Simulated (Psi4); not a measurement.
**[BF2]+ (SMILES F[B+]F): a chain of runs**

Wanted: a geometry optimisation (SVWN-RPA/6-31+G*), then vibrational wavenumbers of [BF2]+. 

The results are computed with Psi4 1.11.

## (1) The molecule

The species is [BF2]+ (3 atoms), meant as a singlet with charge +1. SMILES: `F[B+]F`. The shape is that of a GFN2-xTB optimisation. The run starts from this shape.

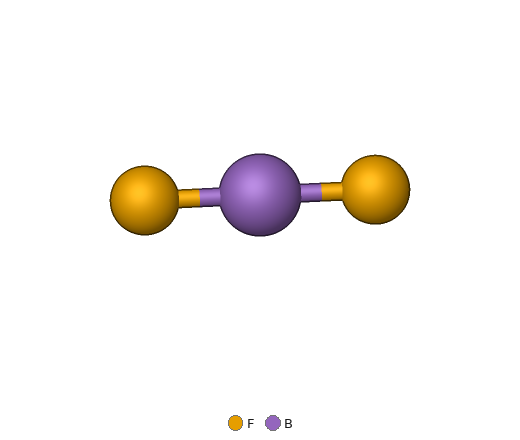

Viewed from a chosen angle; fluorine amber, boron purple.

## (2) A structure relaxation at SVWN-RPA/6-31+G(d) (density fitting, Cartesian functions) (run 1)

The input, run_ase.py:

```python
import numpy as np
from ase.calculators.psi4 import Psi4
from ase import Atoms
from ase.optimize import BFGS

a = Atoms(['F', 'B', 'F'], positions=[
    [0.327370, 1.133870, 0.305680],
    [0.000740, -0.000320, 0.000370],
    [-0.328120, -1.133550, -0.306050],
])
calc = Psi4(atoms=a, method='svwn', basis='6-31+G*', memory='1600MB', num_threads=1, charge=1, multiplicity=1, label='psi4-calc')
a.calc = calc

opt = BFGS(a)
done = opt.run(fmax=0.05, steps=60)
print('converged:', done)
for s, p in zip(a.symbols, a.positions):
    print(f'{s:2s} {p[0]:12.6f} {p[1]:12.6f} {p[2]:12.6f}')
```

Launch:

```sh
python run_ase.py
```

psi4-calc.dat:

```text
[...]
  Running in c1 symmetry.
[...]
  Nuclear repulsion =   55.952870322980800
[...]
  Multiplicity = 1
[...]
  Nalpha       = 11
  Nbeta        = 11
[...]
    Number of basis functions: 57
[...]
   @DF-RKS iter   1:  -223.11637405535808    1.06977e-01   6.47893e-03 DIIS/ADIIS
[...]
   @DF-RKS iter   9:  -223.15702317965852   -1.47793e-12   1.45669e-09 DIIS
[...]
    Orbital Energies [Eh]
    ---------------------
    Doubly Occupied:
       1A    -24.555039     2A    -24.555004     3A     -6.993570
       4A     -1.547073     5A     -1.539623     6A     -0.894966
       7A     -0.888610     8A     -0.836180     9A     -0.836180
      10A     -0.783492    11A     -0.783492
[...]
  @DF-RKS Final Energy:  -223.15702317965852
   => Energetics <=
    Nuclear Repulsion Energy =             55.9528703229808002
    One-Electron Energy =                -413.6543965314112938
    Two-Electron Energy =                 158.0358046461988124
    DFT Exchange-Correlation Energy =     -23.4913016174268492
    Empirical Dispersion Energy =           0.0000000000000000
    VV10 Nonlocal Energy =                  0.0000000000000000
    Total Energy =                       -223.1570231796585233
[...]
 Multipole Moments:
 ------------------------------------------------------------------------------------
     Multipole            Electronic (a.u.)      Nuclear  (a.u.)        Total (a.u.)
 ------------------------------------------------------------------------------------
 L = 1.  Multiply by 2.5417464519 to convert [e a0] to [Debye]
 Dipole X            :          0.0020345           -0.0002798            0.0017547
 Dipole Y            :         -0.0009707            0.0001274           -0.0008434
 Dipole Z            :          0.0010021           -0.0001385            0.0008636
 Magnitude           :                                                    0.0021298
[...]
  -Total Gradient:
     Atom            X                  Y                   Z
    ------   -----------------  -----------------  -----------------
       1       -0.000022868617     0.000119585024     0.000000902560
       2        0.000082957313    -0.000108351854     0.000033161075
       3       -0.000060575082    -0.000011035646    -0.000034307067
[...]
```

The script printed:

```text
Step     Time          Energy          fmax
BFGS:    0 hh:mm:ss    -6072.395255        1.127379
BFGS:    1 hh:mm:ss    -6072.411819        0.076897
BFGS:    2 hh:mm:ss    -6072.411902        0.007221
converged: True
F      0.331501     1.147872     0.309503
B      0.000588    -0.000269     0.000293
F     -0.332099    -1.147603    -0.309796
```

Wall time 3.9 s (1 thread of Intel Xeon 6975P-C (Granite Rapids), shared host); peak memory 0.27 GiB.

Step by step:

```
step  energy from the first frame kept (eV)  largest force (eV/Å)
   0                                 0.0000                1.1274
   1                                -0.0166                0.0769
   2                                -0.0166                0.0072
```

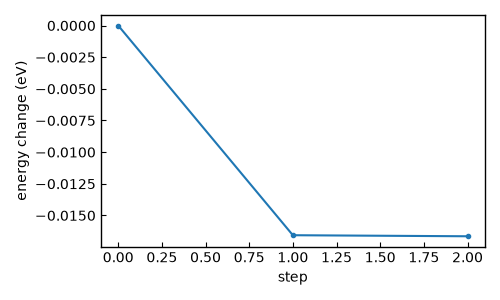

Energy along the run.

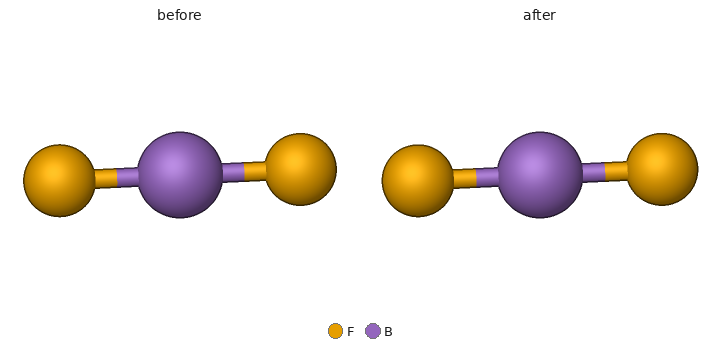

Before and after, at one scale.

After the run. Bond lengths: F1–B2 1.234 Å, B2–F3 1.234 Å. Angles: F1–B2–F3 179.9°.

## (3) Vibrational wavenumbers at SVWN-RPA/6-31+G(d) (density fitting, Cartesian functions) (run 2)

The input, run.py:

```python
import numpy as np
from ase.calculators.psi4 import Psi4
from ase import Atoms
from ase.vibrations import Vibrations

a = Atoms(['F', 'B', 'F'], positions=[
    [0.331476, 1.147880, 0.309491],
    [0.000563, -0.000261, 0.000280],
    [-0.332124, -1.147594, -0.309808],
])
calc = Psi4(atoms=a, method='svwn', basis='6-31+G*', memory='1600MB', num_threads=1, charge=1, multiplicity=1, label='bf2')
a.calc = calc

vib = Vibrations(a, delta=0.02)
vib.run()
vib.summary()
```

Launch:

```sh
python run.py
```

bf2.dat:

```text
[...]
  Running in c1 symmetry.
[...]
  Nuclear repulsion =   56.064194349031673
[...]
  Multiplicity = 1
[...]
  Nalpha       = 11
  Nbeta        = 11
[...]
    Number of basis functions: 57
[...]
   @DF-RKS iter   1:  -223.11620614488783    1.10996e-01   6.49520e-03 DIIS/ADIIS
[...]
   @DF-RKS iter   9:  -223.15698380245007   -1.33582e-12   2.64415e-09 DIIS
[...]
    Orbital Energies [Eh]
    ---------------------
    Doubly Occupied:
       1A    -24.555842     2A    -24.554476     3A     -6.992714
       4A     -1.548440     5A     -1.540258     6A     -0.895291
       7A     -0.889014     8A     -0.837085     9A     -0.837084
      10A     -0.783983    11A     -0.783980
[...]
  @DF-RKS Final Energy:  -223.15698380245007
   => Energetics <=
    Nuclear Repulsion Energy =             56.0641943490316734
    One-Electron Energy =                -413.8647649967851976
    Two-Electron Energy =                 158.1382954194418460
    DFT Exchange-Correlation Energy =     -23.4947085741383681
    Empirical Dispersion Energy =           0.0000000000000000
    VV10 Nonlocal Energy =                  0.0000000000000000
    Total Energy =                       -223.1569838024500712
[...]
 Multipole Moments:
 ------------------------------------------------------------------------------------
     Multipole            Electronic (a.u.)      Nuclear  (a.u.)        Total (a.u.)
 ------------------------------------------------------------------------------------
 L = 1.  Multiply by 2.5417464519 to convert [e a0] to [Debye]
 Dipole X            :          0.0009885           -0.0002799            0.0007086
 Dipole Y            :         -0.0045895            0.0001275           -0.0044620
 Dipole Z            :         -0.0230085            0.0030173           -0.0199913
 Magnitude           :                                                    0.0204954
[...]
  -Total Gradient:
     Atom            X                  Y                   Z
    ------   -----------------  -----------------  -----------------
       1       -0.000115571354    -0.000200803652     0.000489429204
       2       -0.001594662576    -0.005894516227    -0.002569371732
       3        0.001709164630     0.006093403430     0.002084296203
[...]
```

On the terminal:

```text
---------------------
  #    meV     cm^-1
---------------------
  0    1.1i      9.0i
  1    0.1i      1.2i
  2    0.2       1.7
  3    0.2       2.0
  4    1.1       8.5
  5   53.9     434.5
  6   54.0     435.3
  7  125.5    1011.8
  8  258.6    2086.1
---------------------
Zero-point energy: 0.247 eV
```

It took 18 s on 1 thread of Intel Xeon 6975P-C (Granite Rapids), shared host; peak memory 0.42 GiB.

## (4) Outcome

| quantity | value |
| --- | --- |
| run 1, SVWN-RPA/6-31+G*: total energy at the end | -223.15702 Eh |
| run 1, SVWN-RPA/6-31+G*: HOMO energy | -21.32 eV |
| run 1, SVWN-RPA/6-31+G*: LUMO energy | -10.32 eV |
| run 1, SVWN-RPA/6-31+G*: HOMO–LUMO gap | 11.00 eV |

In words: The optimisation (run 1, SVWN-RPA/6-31+G*) took 2 steps and changed the energy by -0.017 eV.
